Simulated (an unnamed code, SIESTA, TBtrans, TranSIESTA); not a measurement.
# Transport through 4 layers of LiF(001) between Al(100) leads (relaxed at zero bias, lead layers held), part 2 of 6

Aim: how much does the transmission of 4 layers of LiF(001) between Al(100) leads (relaxed at zero bias, lead layers held) hang on the level of theory? The current runs along the third cell vector; the first and last atoms are layers of the leads.

SIESTA 5.4.2, the unnamed code, TranSIESTA 5.4.2 and TBtrans 5.4.2; PBE, numerical atomic orbitals (DZP), PseudoDojo norm-conserving files converted to PSML; other levels are named step by step (the session's first sound run).

So far. Step 2 (Relaxing the channel): The path lists 5 of the run's 6 geometries; the energy of the last one is missing from the table. From the first geometry to the last the energy changes by -0.0321 eV.

**3. The same cell by plane waves**

This step: PBE, plane waves with PAW; transmission by layers (unnamed code).

Plane waves have no basis tied to the atoms, so this run checks the orbital bases from outside. It uses PAW potentials and a periodic cell whose end atoms stand for the leads. Level: PBE, plane waves with PAW; transmission by layers.

input.yaml

```yaml
crystal:
  lattice:
    - [2.856711396, 0.0, 0.0]
    - [0.0, 2.856711396, 0.0]
    - [0.0, 0.0, 33.51]
  atoms:
    - { symbol: Al, position: [0.0, 0.0, 0.0301402566] }
    - { symbol: Al, position: [0.5000001057, 0.5000001057, 0.0904207699] }
    - { symbol: Al, position: [0.0, 0.0, 0.1507012832] }
    - { symbol: Al, position: [0.5000001057, 0.5000001057, 0.2109817965] }
    - { symbol: Al, position: [1.586e-07, 1.586e-07, 0.2719118428] }
    - { symbol: Al, position: [0.5000000124, 0.5000000124, 0.3331448035] }
    - { symbol: F, position: [0.4999999431, 0.4999999401, 0.4110711859] }
    - { symbol: Li, position: [7.54e-08, 7.8e-08, 0.4109044045] }
    - { symbol: F, position: [1.035e-07, 1.026e-07, 0.4701208845] }
    - { symbol: Li, position: [0.5000000429, 0.5000000431, 0.4701410255] }
    - { symbol: F, position: [0.4999999488, 0.4999999494, 0.5298790299] }
    - { symbol: Li, position: [1.056e-07, 1.069e-07, 0.5298590261] }
    - { symbol: F, position: [1.269e-07, 1.186e-07, 0.5889288304] }
    - { symbol: Li, position: [0.4999999901, 0.4999999912, 0.5890955968] }
    - { symbol: Al, position: [8.02e-08, 8.02e-08, 0.666855602] }
    - { symbol: Al, position: [0.499999944, 0.499999944, 0.7280884095] }
    - { symbol: Al, position: [0.0, 0.0, 0.7890182037] }
    - { symbol: Al, position: [0.5000001057, 0.5000001057, 0.849298717] }
    - { symbol: Al, position: [0.0, 0.0, 0.9095792303] }
    - { symbol: Al, position: [0.5000001057, 0.5000001057, 0.9698597435] }
kpoints:
  mp_grid: { grid: [10, 10, 1] }
hamiltonian:
  xc: pbe
scf:
  occupations: { method: fermi_dirac, width: 0.05 }
output:
  transmission: { leads: [[0, 2]], e_range: [-1.0, 1.0], de: 0.04, kmesh: [18, 18] }
  write_potential: true
  write_density: true
  volumetric_format: npy
```

On the command line:

```console
$ dft run input.yaml --threads 4 --pin off --max-ram 16384MiB --backend cpu --events-out ev --progress --plain --runs-dir out
```

Numbers of over 12 decimals in the logs are rounded to 6 here.

Log:

```text
Warning: the atoms were moved onto the symmetric positions of the space group found under crystal.symmetry.tolerance 1.0e-5 (fractional; no operation is sought that the atoms, as they stand in a round, miss by more than twice it, and no atom is moved by as much as it), and the run uses the moved positions. Before a round's move an operation carried an atom to 1.14e-5 Å from where it should land, the largest such dist [...]
Engine: dft, x86_64-unknown-linux-gnu
Pseudopotentials: kind: paw
Pseudopotential: Al, paw, valence charge 3, recommended cutoff 420 eV (normal), Al.paw
Pseudopotential: F, paw, valence charge 7, recommended cutoff 420 eV (normal), F.paw
Pseudopotential: Li, paw, valence charge 3, recommended cutoff 420 eV (normal), Li.paw
Functional definition: PBE
  parameter kappa = 0.804
  parameter beta = 0.066725
  exchange = pbe_x(kappa = kappa, mu = beta*pi^2/3)
  correlation = pbe_c(beta = beta)
Crystal: 20 atoms, lattice volume = 273.468 Å³
Basis set: ecut = 420 eV, 5347 PW (Γ)
Bands: 58, of which v1, the nominal top of the filled ones, is band 38 counted from 1 (37 counted from 0)
Symmetry: 16 space group operations
Space group: P4/nmm (ITA 129), of the structure as read, at distance tolerance 6.5e-5 Å
k-points: 21 of 100
Non-local potential: Al, projectors of the file, l = 0: 2, l = 1: 2, l = 2: 1
Non-local potential: F, projectors of the file, l = 0: 2, l = 1: 2, l = 2: 1
Non-local potential: Li, projectors of the file, l = 0: 3, l = 1: 2, l = 2: 1
PAW form: soft (Blöchl's): semilocal exchange-correlation on the pseudo side does not see the compensation charge
PAW one-centre angular grid: Al, 110 points (default); XC on 64 Gauss nodes
PAW one-centre angular grid: F, 110 points (default); XC on 64 Gauss nodes
PAW one-centre angular grid: Li, 110 points (default); XC on 64 Gauss nodes
Initial density: superposition of atomic densities (neutral atoms: chi_scale 0, normalization atom), corrected by the library's trained network
Initial wavefunctions: pseudopotential atomic-orbital guess
Functional: x = pbe(κ = 0.804, μ = 0.219515), c = pbe(β = 0.066725)
SCF iter   1: F=—  HF=-10513.340604 eV  |F-HF|=—  |Δ(HF+E_count)|=         —  Δρ=2.59e-3  dr2=1.56e0  ethr=1.77e-3  ⟨swp⟩=6.7  Hψ=5809  notcnv=0  defer=79
preconditioner: auto → Kerker (q_TF=auto, 2.204 Å⁻¹)  [metal: Δε(μ)=0.022 eV  Ē_g=8.737 eV  σ=0.050 eV  W_gap=0.11  n_scr=26 (ndim 8)  ℏωp=17.4 eV  f_vac=0.000  D(μ)=5.36/eV (n_scr^D=20)]
SCF iter   2: F=—  HF=-10513.322464 eV  |F-HF|=—  |Δ(HF+E_count)|=   1.81e-2  Δρ=1.48e-3  dr2=5.77e-1  ethr=1.77e-3  ⟨swp⟩=1.1  Hψ=1413  notcnv=0  defer=73
SCF iter   3: F=—  HF=-10513.312934 eV  |F-HF|=—  |Δ(HF+E_count)|=   9.53e-3  Δρ=5.27e-4  dr2=2.03e-2  ethr=7.59e-4  ⟨swp⟩=1.0  Hψ=993  notcnv=0  defer=103
SCF iter   4: F=—  HF=-10513.312401 eV  |F-HF|=—  |Δ(HF+E_count)|=   5.33e-4  Δρ=4.66e-4  dr2=1.03e-2  ethr=2.67e-5  ⟨swp⟩=1.0  Hψ=993  notcnv=0  defer=126
SCF iter   5: F=—  HF=-10513.311945 eV  |F-HF|=—  |Δ(HF+E_count)|=   4.55e-4  Δρ=2.15e-4  dr2=6.59e-3  ethr=1.35e-5  ⟨swp⟩=1.0  Hψ=993  notcnv=0  defer=126
SCF iter   6: F=—  HF=-10513.311323 eV  |F-HF|=—  |Δ(HF+E_count)|=   6.23e-4  Δρ=1.72e-4  dr2=2.58e-3  ethr=8.67e-6  ⟨swp⟩=1.3  Hψ=1003  notcnv=0  defer=126
SCF iter   7: F=—  HF=-10513.311068 eV  |F-HF|=—  |Δ(HF+E_count)|=   2.54e-4  Δρ=2.43e-4  dr2=1.64e-3  ethr=3.39e-6  ⟨swp⟩=1.0  Hψ=993  notcnv=0  defer=126
SCF iter   8: F=—  HF=-10513.310869 eV  |F-HF|=—  |Δ(HF+E_count)|=   1.99e-4  Δρ=2.42e-4  dr2=6.27e-4  ethr=2.16e-6  ⟨swp⟩=2.1  Hψ=1349  notcnv=0  defer=126
SCF iter   9: F=—  HF=-10513.310689 eV  |F-HF|=—  |Δ(HF+E_count)|=   1.80e-4  Δρ=9.34e-5  dr2=1.02e-4  ethr=8.25e-7  ⟨swp⟩=2.0  Hψ=1533  notcnv=0  defer=136
SCF iter  10: F=—  HF=-10513.310654 eV  |F-HF|=—  |Δ(HF+E_count)|=   3.44e-5  Δρ=2.69e-5  dr2=9.56e-6  ethr=1.34e-7  ⟨swp⟩=2.0  Hψ=1397  notcnv=0  defer=138
SCF iter  11: F=—  HF=-10513.310546 eV  |F-HF|=—  |Δ(HF+E_count)|=   1.08e-4  Δρ=1.04e-5  dr2=8.81e-7  ethr=1.26e-8  ⟨swp⟩=2.1  Hψ=1374  notcnv=0  defer=156
SCF iter  12: F=-10513.310546 eV  HF=-10513.310546 eV  |F-HF|=1.43e-8  |Δ(HF+E_count)|=   3.80e-8  Δρ=2.72e-6  dr2=3.14e-8  ethr=1.32e-10  ⟨swp⟩=10.1  Hψ=5491  notcnv=0
SCF 1 converged in 12 iterations: F = -10513.310546 eV  dr2 = 3.14e-8
  greatest PAW one-centre occupation: 1.000 electrons in one spin orbital (limit 2), on the Li atom at site 11 (counted from 0), in its partial waves of l = 0
transmission: 231 of 2310 steps passed
transmission: 462 of 2310 steps passed
[...]
transmission: 2310 of 2310 steps passed
SCF converged after 12 iterations
Free energy (F): -10513.310546 eV
Harris-Foulkes:  -10513.310546 eV  (|F-HF|=1.43e-8)
Internal energy: -10513.268253 eV  (E = F + TS)
E sigma→0 (E₀):  -10513.289400 eV
Entropy (-TS):   -0.042293 eV (-2.115 meV/atom)
Fermi energy:    7.132329 eV
--- Per-component energies (eV) ---
  E_band       = -324.759369
  E_kinetic    = 1190.527621
  E_local      = -29487.850187  (includes V_loc(G=0)·N_el)
  E_nonlocal   = 285.749893
  E_hartree    = 14430.940256
  E_xc         = -841.627947
  E_vxc        = -815.367070  (∫ρ·V_xc dr)
  E_paw        = -6494.760133  (= ΣΔE_a)
  E_vpaw       = -359.714908  (= ΣTr[D̂ρ^β])
  E_aug_tail   = 0.008686  (compensation charges beyond the density's cutoff)
  E_ewald      = 10403.743558
  E_smearing   = -0.042293  (= −TS)
  E_closure    = -0.000000  (closes the sum)
  Σ components = -10513.310546   (vs F -10513.310546, Δ=0.00e0)
--- Band table (eV; the first three rows and the last of 21) ---
  k-point 0: bands = [... 34 lower, 7.9242, 9.3342, 10.7237, 11.9882, 12.1322, 12.3612, 12.5415, 12.7334, ... 16 higher]
  k-point 1: bands = [... 34 lower, 8.0840, 9.4765, 9.8965, 10.0704, 10.3632, 10.6442, 10.9740, 11.1747, ... 16 higher]
  k-point 2: bands = [... 34 lower, 7.2956, 7.4204, 7.5923, 7.9857, 8.4655, 8.6314, 9.0441, 9.7196, ... 16 higher]
  k-point 20: bands = [... 34 lower, 6.0067, 6.0067, 6.0882, 6.0882, 6.4007, 6.4007, 6.7613, 6.7613, ... 16 higher]
--- Transmission ---
  basis      : 69 plane waves across, 42 finite elements along
  points     : 55, standing for a mesh of 18 x 18
  energies   : 51 from -1.000000 to 1.000000 eV about the Fermi level, 0.040000 eV apart; the leads are filled to 0.000000 eV, and channels, transmission and decay are at 0.000000 eV
  crystal 0  : Al2, at the sites [0, 2], period 4.0400 Å, over 16.16 Å; its Hamiltonian steps by up to 18.0 meV
    offset         : up to 0.0000 Å between an atom of the period and one for which it stands
    channels       : 1.706790e0 a spin
    conductance    : none, the energies end too early or step too widely for 300 K: set another output.transmission.e_range or a lower de, or, where they end at an eighth of basis.ecutwfc, a higher one
    slowest decay  : 0.0342 /Å at (0.5000, 0.4444)
  junction   : crystal 0 to crystal 0, 0.70 to 30.17 Å
    transmission   : 2.478387e-6 a spin
    conductance    : none, the energies end too early or step too widely for 300 K: set another output.transmission.e_range or a lower de, or, where they end at an eighth of basis.ecutwfc, a higher one
```

Wall time 41 s (4 threads of Intel Xeon Platinum 8488C (Sapphire Rapids), shared host); peak memory 0.88 GiB; 2.6 min of CPU time.

This step gave:

| Item | Value |
| --- | --- |
| free energy | -10513.3105 eV |
| transmission at the Fermi level | 2.48e-6 |

One spin. Transmission against energy, zero at the Fermi level:

```
energy (eV)  transmission
     -1.000        2.3e-6
     -0.800        3.1e-6
     -0.600        2.6e-6
     -0.400        2.3e-6
     -0.200        2.7e-6
     -0.120        3.5e-5
      0.000        2.5e-6
      0.200        2.7e-6
      0.280        1.4e-4
      0.400        2.6e-6
      0.560        1.6e-4
      0.600        6.9e-6
      0.760        3.0e-5
      0.800        5.2e-6
      1.000        2.2e-4
```

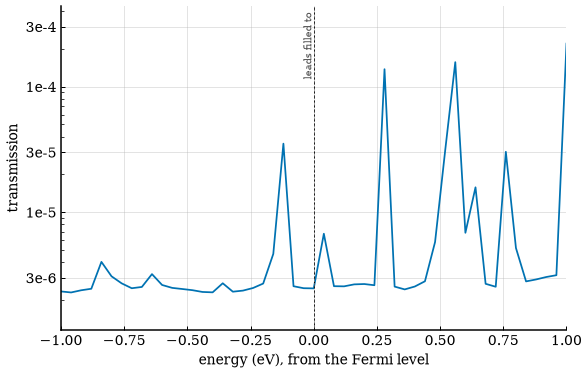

Transmission, plotted against energy.

One spin. The open channels of the lead by energy, zero at the Fermi level:

```
energy (eV)  open channels of the lead
     -1.000                       1.55
     -0.800                       1.55
     -0.600                       1.53
     -0.400                       1.48
     -0.200                       1.55
      0.000                       1.71
      0.200                       1.77
      0.400                       1.70
      0.600                       1.69
      0.800                       1.75
      1.000                       1.86
```

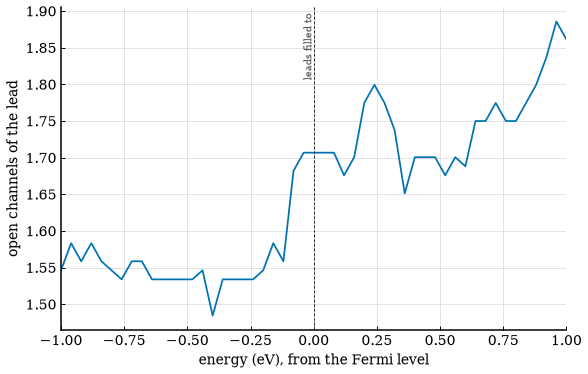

Open channels of the lead against energy.

The transmission at the Fermi level is 2.5e-6.

**4. Bulk run of the lead**

This step: PBE, numerical atomic orbitals (DZP), PseudoDojo norm-conserving files converted to PSML; periodic bulk run (SIESTA 5.4.2).

System of this step: principal layer of the lead. The cell holds 4 atoms: 4 Al. Its edges and angles: a = 2.857 Å, b = 2.857 Å, c = 8.080 Å, α = 90.0°, β = 90.0°, γ = 90.0°. The structure's axis is c.

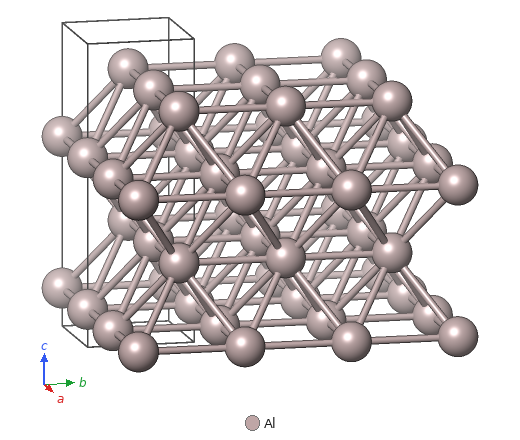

The cell of this step (aluminium light grey). 3×3×1 cells are drawn. Some periodic images of atoms are drawn too.

First the electrode alone: a periodic run of one principal layer, saved for the self-energies. Its Fermi level is the reference for all that follows.

ELEC.fdf

```
SystemLabel ELEC
NumberOfAtoms 4
NumberOfSpecies 3
%block ChemicalSpeciesLabel
  1 13 Al
  2 9 F
  3 3 Li
%endblock ChemicalSpeciesLabel
LatticeConstant 1.0 Ang
%block LatticeVectors
  2.856711 0.000000 0.000000
  0.000000 2.856711 0.000000
  0.000000 0.000000 8.080000
%endblock LatticeVectors
AtomicCoordinatesFormat Ang
%block AtomicCoordinatesAndAtomicSpecies
  0.000000 0.000000 1.010000 1
  1.428356 1.428356 3.030000 1
  0.000000 0.000000 5.050000 1
  1.428356 1.428356 7.070000 1
%endblock AtomicCoordinatesAndAtomicSpecies
XC.Functional GGA
XC.Authors PBE
PAO.BasisSize DZP
PAO.EnergyShift 0.01 Ry
PAO.SplitNorm 0.15
Mesh.Cutoff 300 Ry
ElectronicTemperature 300 K
Spin non-polarized
MaxSCFIterations 200
SCF.MustConverge true
SCF.DM.Tolerance 0.0001
SCF.H.Tolerance 0.001 eV
SCF.Mixer.Method Pulay
SCF.Mixer.Weight 0.05
SCF.Mixer.History 10
WriteMullikenPop 1
PAO.Polarization.NonPerturbative true
%block kgrid.MonkhorstPack
  10 0 0 0.0
  0 10 0 0.0
  0 0 12 0.0
%endblock kgrid.MonkhorstPack
Diag.ParallelOverK true
TS.HS.Save true
TS.DE.Save true
```

On the command line:

```console
$ OMP_NUM_THREADS=1 mpirun -n 4 siesta ELEC.fdf > dzp.lead.out
```

Log:

```text
[set-up: chosen lines alone; mixer, timer, moment and ruler lines and repeats of a warning are left out throughout]
                           *  WELCOME TO SIESTA  *
reinit: Reading from file ELEC.fdf
reinit: System Label: ELEC
Semicore shell(s) with  2 electrons included in the valence for Li
%block PAO.Basis                 # Define Basis set
# WARNING: This information might be incomplete!
Al                    3                    # Species label, number of l-shells
 n=3   0   2                         # n, l, Nzeta
   6.130      4.449
   1.000      1.000
 n=3   1   2                         # n, l, Nzeta
   7.969      5.883
   1.000      1.000
 n=3   2   1                         # n, l, Nzeta
   7.969
   1.000
F                     3                    # Species label, number of l-shells
 n=2   0   2                         # n, l, Nzeta
   3.215      2.050
   1.000      1.000
 n=2   1   2                         # n, l, Nzeta
   3.929      2.489
   1.000      1.000
 n=3   2   1                         # n, l, Nzeta
   3.929
   1.000
Li                    3                    # Species label, number of l-shells
 n=1   0   1                         # n, l, Nzeta
   2.447
   1.000
 n=2   0   2                         # n, l, Nzeta
   8.986      6.783
   1.000      1.000
 n=2   1   1                         # n, l, Nzeta
   8.986
   1.000
%endblock PAO.Basis
siesta: System type = bulk
initatomlists: Number of atoms, orbitals, and projectors:      4    52    72
redata: Spin configuration                          = none
redata: Mesh Cutoff                                 =   300.0000 Ry
redata: Max. number of SCF Iter                     =      200
Total number of electrons:    12.000000
siesta: k-grid: Number of k-points = 660
Attempting to read DM from file... Failed...
InitMesh: MESH = 30 x 30 x 90 = 81000
InitMesh: Mesh cutoff (required, used) =   300.000   304.798 Ry
[...]
iscf     Eharris(eV)        E_KS(eV)     FreeEng(eV)     dDmax    Ef(eV) dHmax(eV)
   scf:    1     -239.732857     -251.547858     -251.552398  1.131036 -4.500841  0.074082
   scf:    2     -251.548938     -251.548399     -251.552944  0.003595 -4.502513  0.070202
   scf:    3     -251.557580     -251.553121     -251.557741  0.062953 -4.533149  0.000915
   scf:    4     -251.553124     -251.553122     -251.557741  0.000472 -4.533043  0.000516
   scf:    5     -251.553123     -251.553123     -251.557741  0.000199 -4.533286  0.000025
   scf:    6     -251.553123     -251.553123     -251.557741  0.000006 -4.533297  0.000004
SCF Convergence by DM+H criterion
max |DM_out - DM_in|         :     0.0000064437
max |H_out - H_in|      (eV) :     0.0000041916
SCF cycle converged after 6 iterations
[...]
siesta: E_KS(eV) =             -251.5531
[...]
Max    0.000401    constrained
[...]
siesta: Final energy (eV):
siesta:  Band Struct. =    -109.039020
siesta:       Kinetic =      91.805627
siesta:       Hartree =       0.373623
siesta:         Edftu =       0.000000
siesta:       Eso     =       0.000000
siesta:    Ext. field =       0.000000
siesta:         Exch. =    -100.535441
siesta:         Corr. =     -17.319433
siesta:     Bulk bias =       0.000000
siesta:   Exch.-corr. =    -117.854874
siesta:  Ion-electron =     -83.554681
siesta:       Ion-ion =    -142.322819
siesta:       Ekinion =       0.000000
siesta: D3 dispersion =       0.000000
siesta:         Total =    -251.553123
siesta:         Fermi =      -4.533297
[...]
WARNING: BASIS_ENTHALPY and BASIS_HARRIS_ENTHALPY files are deprecated. They will be removed in future releases.
[...]
Mulliken Atomic Populations:
Atom #   charge [q] valence [e]  Species
     1    -0.000000    3.000000  Al
     2    -0.000000    3.000000  Al
     3     0.000000    3.000000  Al
     4     0.000000    3.000000  Al
--------------------
 Total    -0.000000
[...]
Job completed
Job completed
```

Numbers from this step:

```
free energy                                    : -251.5577 eV
Fermi energy                                   : -4.533 eV
orbitals                                       : 52
largest coupling past the next principal layer : 0 eV
```

SIESTA lists orbital radii in bohr. The longest on the lead's atoms, 7.97 bohr, is 4.22 Å, so two such orbitals overlap up to 8.43 Å; the nearest atoms of layers two apart are 10.30 Å apart. The projectors of the pseudopotentials let the Hamiltonian reach a little farther than the overlap.

A principal layer may touch only the next one. The stored Hamiltonian has no element past the next layer.

(Part 2 of 6 ends here.)

[Logs are printed without paths, hosts, clocks, repeated set-up lines and the standing remarks that a program may print on its own settings, such as how far it seeks lower states.]

[Hosts, paths, dates, database ids (printed as entryN), source tags and the programs' standing remarks are cut or masked in the printed files.]

[The hand estimate by Mott's formula is printed only where it lies within 25 % of the full integral.]
